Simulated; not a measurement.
## C2H4AlB: molecular dynamics (part 2 of 2)

C2H4AlB, SMILES [BH]1C=[CH][AlH]1; RKS B3LYP-D4/def2-SVP. One setting was made poor on purpose. It belongs to a series of runs on one base structure; here: dynamics from the start.

Geometry of the input (Å):
```
B  -1.0090  0.7136  -0.4023
C  0.3956  0.8423  0.2407
C  1.0484  -0.3701  0.1243
Al -0.6423  -1.3294  -0.1510
H  -1.6554  1.6040  -0.8912
H  0.8938  1.7577  0.6025
H  2.1373  -0.4516  0.2506
H  -1.0762  -2.8236  0.1705
```

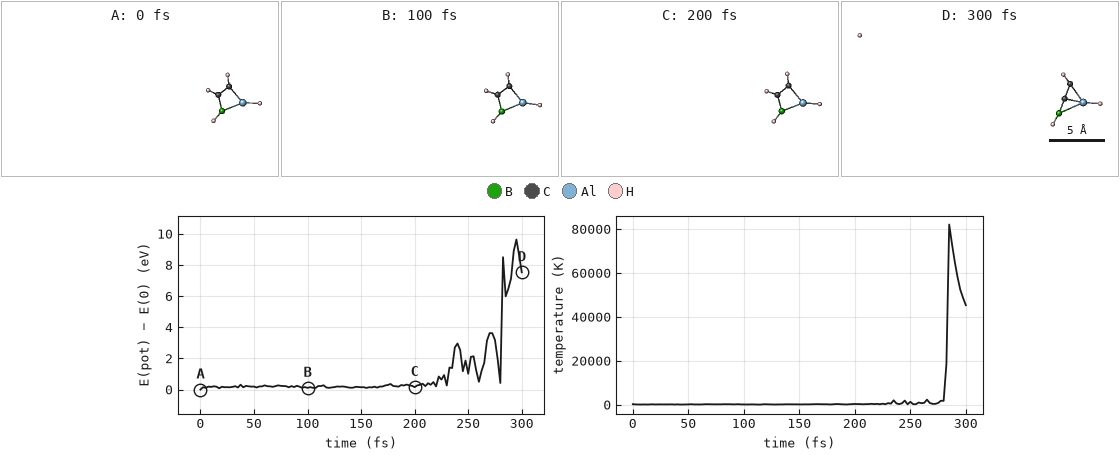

Figure 1. Frames of the molecular dynamics (ball-and-stick, seen on its broad side) above the curves, on which the letters mark them. The trajectory kept here has 121 frames over 300 fs. The temperature starts at 262 K, ranges from 89 to 82088 K and averages 7740 K over the second half. The potential energy ends 7.534 eV above its first value. After an unweighted best fit of the last frame on the first, the root-mean-square displacement is 6.21 Å, and H6 has moved furthest (16.39 Å).

```
Total energy: -9399.31980669 eV, -345.4186318079 hartree
Atom 0 at    -0.860283     1.097248    -1.167538 Å, force     2.463471    -1.195022     1.800277 eV/Å
Atom 1 at     0.152018     0.414258    -0.343490 Å, force     1.990609     5.381632    -0.696423 eV/Å
Atom 2 at     1.060366    -0.160646     0.656402 Å, force    -5.225818    -0.534865    -3.478906 eV/Å
Atom 3 at    -0.704662    -1.087807    -0.020817 Å, force    -0.049955    -3.741002     2.111829 eV/Å
Atom 4 at    -1.591722     1.816192    -1.812436 Å, force     0.152262    -0.750707     0.278728 eV/Å
Atom 5 at     8.471210    19.186889     0.884943 Å, force    -0.001872    -0.003987    -0.000268 eV/Å
Atom 6 at     1.945524     0.331765     0.994227 Å, force     0.804134     0.389955     0.234328 eV/Å
Atom 7 at    -1.252158    -2.541430     0.315597 Å, force    -0.132830     0.453996    -0.249567 eV/Å
Dipole moment:    -2.168825    -4.075502    -0.361119 e Å
Checks for a lower state left out: stability, starts, cluster_reference, orbital_swaps, neighbouring_geometries, increment
```

**Trajectory as extended XYZ (Å, eV, eV/Å), 25 of the 121 frames kept, from step=0 to step=120**
```
8
Properties=species:S:1:pos:R:3:forces:R:3 step=0 time_fs=0.0 energy=-9406.85371 temperature=262.5
B    -1.0090    0.7136   -0.4023   -0.0032   0.0052  -0.0053
C     0.3956    0.8423    0.2407   -0.0022   0.0018   0.0052
C     1.0484   -0.3701    0.1243    0.0030  -0.0002  -0.0030
Al   -0.6423   -1.3294   -0.1510    0.0046   0.0047   0.0008
H    -1.6554    1.6040   -0.8912   -0.0009  -0.0007   0.0006
H     0.8938    1.7577    0.6025    0.0002  -0.0055  -0.0011
H     2.1373   -0.4516    0.2506   -0.0007  -0.0011   0.0007
H    -1.0762   -2.8236    0.1705   -0.0009  -0.0042   0.0020
8
Properties=species:S:1:pos:R:3:forces:R:3 step=5 time_fs=12.5 energy=-9406.64403 temperature=117.5
B    -1.0504    0.7001   -0.3877    0.9405  -0.3254   0.0045
C     0.3576    0.8345    0.2632    0.5345   1.1171   0.3640
C     1.0314   -0.3439    0.0959    0.0592  -0.4349   0.3958
Al   -0.6007   -1.3073   -0.1870   -0.1909   0.5787  -0.1660
H    -1.5170    1.5993   -0.9550   -0.8641   0.8004  -0.4120
H     0.8888    1.7637    0.6431   -0.6341  -0.6954  -0.1611
H     2.0829   -0.4790    0.3287    0.5539   0.1997  -0.2627
H    -0.9122   -2.7372    0.1640   -0.3989  -1.2402   0.2374
8
Properties=species:S:1:pos:R:3:forces:R:3 step=10 time_fs=25.0 energy=-9406.70034 temperature=189.7
B    -1.0639    0.7460   -0.4378    1.6175  -1.8429   1.4399
C     0.3347    0.8759    0.2780   -0.2108  -1.0480  -0.7921
C     1.0481   -0.3277    0.1002    0.2997   1.3090   0.0456
Al   -0.6038   -1.2968   -0.2015   -0.1566  -0.3924  -0.2166
H    -1.7927    1.5441   -0.7829   -1.0071   1.4469  -0.7490
H     0.7741    1.7833    0.6948    0.2393   0.2818   0.1755
H     2.1641   -0.3462    0.2004   -0.7040  -0.0529   0.1078
H    -0.8787   -2.8637    0.0653   -0.0782   0.2986  -0.0113
8
Properties=species:S:1:pos:R:3:forces:R:3 step=15 time_fs=37.5 energy=-9406.54120 temperature=113.6
B    -1.0469    0.7206   -0.4133    1.2379  -1.8705   1.1572
C     0.3301    0.9041    0.2519   -0.5979   0.2356  -0.0627
C     1.0357   -0.2366    0.0717    1.8702  -1.7599   0.4789
Al   -0.6071   -1.3003   -0.2054   -0.1047  -0.5297  -0.4164
H    -1.7034    1.5707   -0.6595   -1.9448   2.2808  -1.0716
H     0.7526    1.7940    0.6990    0.2660   0.6594   0.2029
H     2.1484   -0.3293    0.2949   -1.0510   0.2452  -0.3658
H    -1.0757   -2.8853   -0.0823    0.3244   0.7390   0.0775
8
Properties=species:S:1:pos:R:3:forces:R:3 step=20 time_fs=50.0 energy=-9406.65794 temperature=177.0
B    -1.0570    0.7513   -0.3765    0.7849  -1.0982   0.5143
C     0.3300    0.9553    0.2788    0.2188  -0.0471   0.1412
C     1.0618   -0.2239    0.1000   -1.1226   0.6404   0.4102
Al   -0.6182   -1.3283   -0.2399    0.5785   1.6710  -0.0624
H    -1.7100    1.6051   -0.7950   -0.8747   0.9492  -0.5563
H     0.7415    1.9387    0.6959   -0.2127  -1.1806  -0.4483
H     2.1326   -0.1629    0.2735    0.5635  -0.3579  -0.1170
H    -1.1514   -2.7753   -0.0890    0.0644  -0.5768   0.1184
8
Properties=species:S:1:pos:R:3:forces:R:3 step=25 time_fs=62.5 energy=-9406.63682 temperature=166.0
B    -1.0893    0.7336   -0.3222    1.1115  -0.0567   0.2553
C     0.3437    0.9890    0.3019   -0.5574   0.2438   0.0957
C     1.0102   -0.1872    0.1644   -0.0327  -1.8344  -0.7783
Al   -0.6385   -1.3332   -0.2625    0.6259   1.2767   0.6238
H    -1.7022    1.5522   -0.9058   -0.5065   0.5368  -0.2466
H     0.9226    1.8885    0.6146   -0.6444  -0.0399  -0.1286
H     2.1064   -0.2939    0.1444    0.0076   0.2490   0.2169
H    -1.0414   -2.8319   -0.0918   -0.0041  -0.3753  -0.0382
8
Properties=species:S:1:pos:R:3:forces:R:3 step=30 time_fs=75.0 energy=-9406.61499 temperature=194.1
B    -1.0586    0.7829   -0.2713   -0.3626   0.0189  -0.1827
C     0.3488    0.9927    0.3139   -1.0651  -2.5116  -0.6564
C     0.9482   -0.2730    0.1848    1.7438   1.4235   0.4446
Al   -0.6604   -1.2889   -0.2445   -0.1922  -0.0251   0.0006
H    -1.7049    1.6735   -0.7391   -0.3032   0.1429  -0.1204
H     0.7191    1.9712    0.5263    1.0951   0.7253   0.5042
H     2.0756   -0.3637    0.2610   -0.8587   0.0025  -0.0722
H    -0.8726   -2.8736   -0.3883   -0.0572   0.2236   0.0823
8
Properties=species:S:1:pos:R:3:forces:R:3 step=35 time_fs=87.5 energy=-9406.69199 temperature=245.7
B    -1.0710    0.8864   -0.2419   -0.7814  -0.7067  -0.3867
C     0.3606    0.9425    0.3101    0.8123   1.1022   0.5266
C     1.0005   -0.2632    0.2379   -1.1141  -1.0499  -0.2949
Al   -0.6757   -1.2443   -0.2381    0.3952   0.7391  -0.2622
H    -1.8879    1.7010   -0.6563    0.5670  -0.0622   0.3580
H     0.9747    1.7983    0.6741   -0.4918   0.1279  -0.2296
H     2.0541   -0.3698    0.4352    0.7552   0.0294   0.1561
H    -0.9095   -2.7743   -0.5603   -0.1424  -0.1798   0.1327
8
Properties=species:S:1:pos:R:3:forces:R:3 step=40 time_fs=100.0 energy=-9406.74359 temperature=158.6
B    -1.1054    0.9011   -0.2482    0.7922   0.0356   0.5511
C     0.3747    0.9637    0.3701   -0.5513   0.5334  -0.4227
C     0.9942   -0.2785    0.2728   -0.2260   0.7772   0.2387
Al   -0.6777   -1.1847   -0.2569   -0.1800   0.3440  -0.2196
H    -1.7904    1.8883   -0.4752    0.1723  -0.3965  -0.0240
H     0.8599    1.9417    0.7116   -0.2109  -1.2056  -0.2176
H     2.0603   -0.3722    0.5178    0.0420  -0.1707  -0.0199
H    -1.1822   -2.6906   -0.4653    0.1617   0.0826   0.1140
8
Properties=species:S:1:pos:R:3:forces:R:3 step=45 time_fs=112.5 energy=-9406.62939 temperature=109.4
B    -1.0451    0.8874   -0.2004   -2.3461   0.8750  -1.3271
C     0.3265    0.9601    0.3199    2.9246   0.7216   1.7366
C     0.9930   -0.2406    0.2622    1.1901  -0.7836   0.2372
Al   -0.6513   -1.1381   -0.2742   -0.5329  -0.3745  -0.0075
H    -1.6834    1.8995   -0.4444   -0.0956  -0.4415   0.0596
H     0.8551    1.8390    0.7696   -0.3265  -0.1697  -0.2830
H     2.0743   -0.3825    0.5721   -0.9701   0.3184  -0.3949
H    -1.2462   -2.6089   -0.2644    0.1565  -0.1456  -0.0207
8
Properties=species:S:1:pos:R:3:forces:R:3 step=50 time_fs=125.0 energy=-9406.69661 temperature=157.5
B    -1.1086    0.9264   -0.2487    1.0016  -0.0324   0.3318
C     0.4184    1.0065    0.3351   -2.4009  -0.5097  -1.1987
C     1.0273   -0.2178    0.2419    0.0179   0.0343   0.0789
Al   -0.6261   -1.1075   -0.2801   -0.4210  -0.4270   0.1489
H    -1.9336    1.7903   -0.4818    0.4334  -0.0270   0.1193
H     0.8832    1.9092    0.6583    0.7652   0.9885   0.6044
H     2.0735   -0.3228    0.5173    0.4210  -0.1505   0.0083
H    -1.1565   -2.6234   -0.1927    0.1828   0.1238  -0.0928
8
Properties=species:S:1:pos:R:3:forces:R:3 step=55 time_fs=137.5 energy=-9406.71000 temperature=214.6
B    -1.0848    0.9273   -0.2835   -0.5002   1.0913   0.4501
C     0.3813    1.0459    0.2744    0.9747  -0.2702   0.4782
C     1.0423   -0.1882    0.2153   -0.7120   0.5627  -0.5439
Al   -0.6208   -1.0742   -0.2891    0.0681  -0.5924  -0.1084
H    -1.9542    1.8182   -0.4020    0.8553  -0.5760  -0.0725
H     0.9795    1.8919    0.7154   -0.7328  -0.0944  -0.4381
H     2.1111   -0.2893    0.4170    0.1424   0.0545   0.2519
H    -1.0076   -2.6045   -0.2977   -0.0955  -0.1757  -0.0173
8
Properties=species:S:1:pos:R:3:forces:R:3 step=60 time_fs=150.0 energy=-9406.70517 temperature=174.5
B    -1.0957    0.9347   -0.3302   -1.0436   0.6818  -0.1344
C     0.3338    1.0728    0.1872    0.2768   0.5026   0.2907
C     1.0136   -0.1266    0.1736    0.5729   0.3630   0.4890
Al   -0.6025   -1.0845   -0.2913   -0.3790  -0.1897  -0.2812
H    -1.8071    1.9373   -0.4140    0.0826  -0.6556  -0.1960
H     0.6791    2.0652    0.5478    0.5243  -0.4093   0.0131
H     2.0508   -0.2004    0.5347    0.0207  -0.0166  -0.1864
H    -0.9642   -2.6137   -0.2704   -0.0548  -0.2762   0.0052
8
Properties=species:S:1:pos:R:3:forces:R:3 step=65 time_fs=162.5 energy=-9406.66690 temperature=239.8
B    -1.1230    0.9762   -0.3654    0.0534  -0.2428  -0.2358
C     0.3448    1.1415    0.1409   -0.9468  -1.7076  -0.6538
C     0.9895   -0.0806    0.1578   -0.0567   0.3476   0.3137
Al   -0.5973   -1.0922   -0.2883   -0.6484  -1.0036   0.0344
H    -1.9389    1.7997   -0.7082    0.1556   0.0315   0.1618
H     0.9206    1.9863    0.3843    0.6706   1.8548   0.5276
H     2.0285   -0.0771    0.4680    0.6001  -0.2853  -0.0766
H    -0.9141   -2.7500   -0.2460    0.1723   1.0054  -0.0713
8
Properties=species:S:1:pos:R:3:forces:R:3 step=70 time_fs=175.0 energy=-9406.55906 temperature=236.6
B    -1.0999    0.9679   -0.4590    0.5566   0.2137   0.2566
C     0.3887    1.2306    0.1157   -0.3479  -0.0730  -0.0557
C     0.9958   -0.0334    0.1890    0.4388   0.4539  -0.6566
Al   -0.6090   -1.0793   -0.2739   -0.4742  -0.0852   0.0220
H    -1.9281    1.7271   -0.9426    0.4893   0.0263   0.2178
H     0.8999    2.2531    0.3269   -0.5613  -1.5964  -0.3173
H     2.0913   -0.2453    0.2435   -0.4308   0.5714   0.4076
H    -1.0765   -2.6456   -0.3850    0.3296   0.4893   0.1257
8
Properties=species:S:1:pos:R:3:forces:R:3 step=75 time_fs=187.5 energy=-9406.56269 temperature=239.6
B    -1.0326    0.9496   -0.4892   -1.6119   0.9463  -0.4991
C     0.3434    1.2155    0.0577    1.4356   2.2316   0.3484
C     0.9887    0.0324    0.2115    1.2676  -1.0849   0.6035
Al   -0.6228   -1.0695   -0.2693    0.6826   1.1584  -0.0108
H    -1.7536    1.8368   -0.8903   -0.1384  -0.2056  -0.0459
H     0.9233    2.2281    0.2164   -1.1461  -1.5624  -0.2307
H     2.0619    0.0751    0.5118   -0.3372  -0.4073  -0.1732
H    -0.9330   -2.5296   -0.5474   -0.1523  -1.0760   0.0077
8
Properties=species:S:1:pos:R:3:forces:R:3 step=80 time_fs=200.0 energy=-9406.69570 temperature=380.1
B    -1.0620    0.9838   -0.5649    0.0473  -0.2262   0.0964
C     0.3667    1.2122    0.0131   -0.9294   0.0131  -0.3127
C     1.0442    0.0677    0.3101   -1.1596  -1.3220  -0.0520
Al   -0.6092   -1.0656   -0.2475    1.0555   0.3915  -0.1553
H    -1.8354    1.8247   -0.9685    0.1119  -0.1142   0.1074
H     0.7769    2.1880    0.1787    0.6214   1.0559   0.1046
H     2.0447    0.0776    0.7420    0.3170  -0.0087   0.0239
H    -0.7761   -2.6484   -0.5053   -0.0641   0.2106   0.1876
8
Properties=species:S:1:pos:R:3:forces:R:3 step=85 time_fs=212.5 energy=-9406.44574 temperature=321.3
B    -1.0788    0.9993   -0.6062    0.9586  -1.0713  -0.1100
C     0.3811    1.2639   -0.0386   -2.3104  -4.9440   0.3430
C     0.9717    0.0629    0.4151   -0.0403   0.7195  -1.0636
Al   -0.5411   -1.0662   -0.2250   -0.2604   0.0101   0.1410
H    -1.8550    1.6956   -1.2009    0.0324   0.3310   0.2226
H     0.7948    2.1684    0.0789    2.1443   3.9302   0.3418
H     2.0378   -0.0082    0.7525   -0.6973   0.3185   0.0730
H    -0.8048   -2.7013   -0.2923    0.1730   0.7059   0.0523
8
Properties=species:S:1:pos:R:3:forces:R:3 step=90 time_fs=225.0 energy=-9406.21256 temperature=491.6
B    -0.9775    0.9964   -0.6863   -0.7000  -0.0100  -0.4110
C     0.3790    1.2594   -0.0237    2.0035   3.1923  -0.9918
C     0.8702    0.0932    0.4373    2.3165  -0.6035   1.0916
Al   -0.5053   -1.0595   -0.1981   -1.1847   0.9165  -0.1943
H    -1.6855    1.8273   -1.1975   -0.1045  -0.0613  -0.0354
H     1.1682    2.2670   -0.0588   -2.4692  -2.4114   0.3203
H     1.8815    0.1375    0.8637    0.0796  -0.3900   0.2530
H    -0.9265   -2.5448   -0.1000    0.0587  -0.6325  -0.0323
8
Properties=species:S:1:pos:R:3:forces:R:3 step=95 time_fs=237.5 energy=-9404.14888 temperature=604.4
B    -0.9258    0.9823   -0.7926    0.0230   0.1621  -0.0964
C     0.4026    1.2334   -0.0624    1.9217   1.7323   0.6231
C     0.9296    0.1116    0.5443   -1.5263   0.4810  -0.9373
Al   -0.5461   -1.0191   -0.1753   -0.1109   0.5447  -0.0465
H    -1.5924    1.8443   -1.2781   -0.2768  -0.0004  -0.1571
H     1.2035    2.8873    0.0386   -1.5208  -3.3182  -0.0978
H     1.7516    0.0288    1.2057    1.3072   0.2542   0.7263
H    -0.9986   -2.5508   -0.0478    0.1828   0.1443  -0.0143
8
Properties=species:S:1:pos:R:3:forces:R:3 step=100 time_fs=250.0 energy=-9405.83749 temperature=1342.3
B    -0.8745    1.0012   -0.8741    0.9526  -0.5825   0.6782
C     0.4770    1.2078   -0.0888   -0.6267   4.8306   0.0015
C     0.9519    0.1329    0.5857    0.5369  -0.3684   0.5366
Al   -0.6037   -0.9483   -0.1615    0.5194  -0.3181   0.0889
H    -1.5069    1.8534   -1.3849   -0.3394   0.3747  -0.3285
H     0.8445    2.5398    0.1122   -0.4332  -3.8859  -0.5591
H     1.8322    0.2733    1.2758   -0.7312  -0.4644  -0.4842
H    -1.0111   -2.5224   -0.0732    0.1217   0.4140   0.0667
8
Properties=species:S:1:pos:R:3:forces:R:3 step=105 time_fs=262.5 energy=-9405.64807 temperature=888.4
B    -0.8133    0.9881   -0.8932    0.1394  -0.0016   0.3454
C     0.4706    1.2626   -0.1088   -4.8851  -9.9222  -0.8798
C     0.9662    0.1405    0.5703   -1.2282  -0.1440  -0.7343
Al   -0.6393   -0.9149   -0.1495    1.0047  -0.2791   0.5303
H    -1.4318    1.8098   -1.4373   -0.6100   0.6106  -0.6664
H     0.9718    1.9964    0.0640    5.9538  10.1588   1.5041
H     1.8760    0.2849    1.1871   -0.2599  -0.3240  -0.0955
H    -1.0479   -2.4294    0.0684   -0.1146  -0.0986  -0.0039
8
Properties=species:S:1:pos:R:3:forces:R:3 step=110 time_fs=275.0 energy=-9403.66816 temperature=794.2
B    -0.8386    1.0419   -0.9897    1.2045  -0.4738   1.1817
C     0.4802    1.2257   -0.0920    0.7679   2.2905  -0.8513
C     0.9344    0.1018    0.5023    0.7299  -0.1583   0.8470
Al   -0.5888   -0.8861   -0.1082   -0.4500   0.8125  -0.5824
H    -1.4683    1.7651   -1.6733   -0.0669   0.5059  -0.2896
H     1.6220    2.8263    0.0558   -1.9230  -2.4911  -0.1959
H     1.8099   -0.0291    1.1567    0.0072   0.3562  -0.2900
H    -1.1780   -2.2553    0.2264   -0.2696  -0.8418   0.1804
8
Properties=species:S:1:pos:R:3:forces:R:3 step=115 time_fs=287.5 energy=-9400.36839 temperature=73289.8
B    -0.7983    1.0578   -1.0287   -0.6887   0.1365  -0.5805
C     0.3094    0.8283   -0.1770   -3.5408   5.9469  -4.6429
C     0.9585    0.0713    0.5044    7.2506  -5.1143   6.5676
Al   -0.5886   -0.8767   -0.0835   -1.6365  -1.2269  -0.3846
H    -1.3054    1.8554   -1.7291   -0.3564   0.0557  -0.1487
H     3.2870    7.4766    0.2382   -0.0120  -0.0293  -0.0008
H     1.9372    0.0435    1.0643   -1.1525   0.0224  -0.6853
H    -1.1843   -2.2792    0.3243    0.1364   0.2091  -0.1247
8
Properties=species:S:1:pos:R:3:forces:R:3 step=120 time_fs=300.0 energy=-9399.31943 temperature=45321.9
B    -0.8603    1.0972   -1.1675    2.4635  -1.1950   1.8003
C     0.1520    0.4143   -0.3435    1.9906   5.3816  -0.6964
C     1.0604   -0.1606    0.6564   -5.2258  -0.5349  -3.4789
Al   -0.7047   -1.0878   -0.0208   -0.0500  -3.7410   2.1118
H    -1.5917    1.8162   -1.8124    0.1523  -0.7507   0.2787
H     8.4712   19.1869    0.8849   -0.0019  -0.0040  -0.0003
H     1.9455    0.3318    0.9942    0.8041   0.3900   0.2343
H    -1.2522   -2.5414    0.3156   -0.1328   0.4540  -0.2496
```

**Summary**

```tsv
quantity	value
outcome	finished
mean temperature over the second half	7740 K
trajectory	120 steps, 300 fs
ensemble	nvt_langevin
temperature in the input	300.0 K
time step	2.5 fs
potential energy (last step)	−9399.3198 eV
mean-field energy (last step)	−9399.0983 eV
largest force (length of the vector) (last step)	6.301 eV/Å
hardware	1 thread of Arm Neoverse V1, 24 GiB of memory available, shared host
wall time	4 min
peak memory	0.13 GiB
```

**Notes**

A deliberately poor setting: time step. So short a trajectory is not equilibrated. The logged temperature at the start can lie below the typed one, since it is counted over all degrees of freedom. The mean temperature stays far from the 300 K of the thermostat over the second half: the run isn't equilibrated.
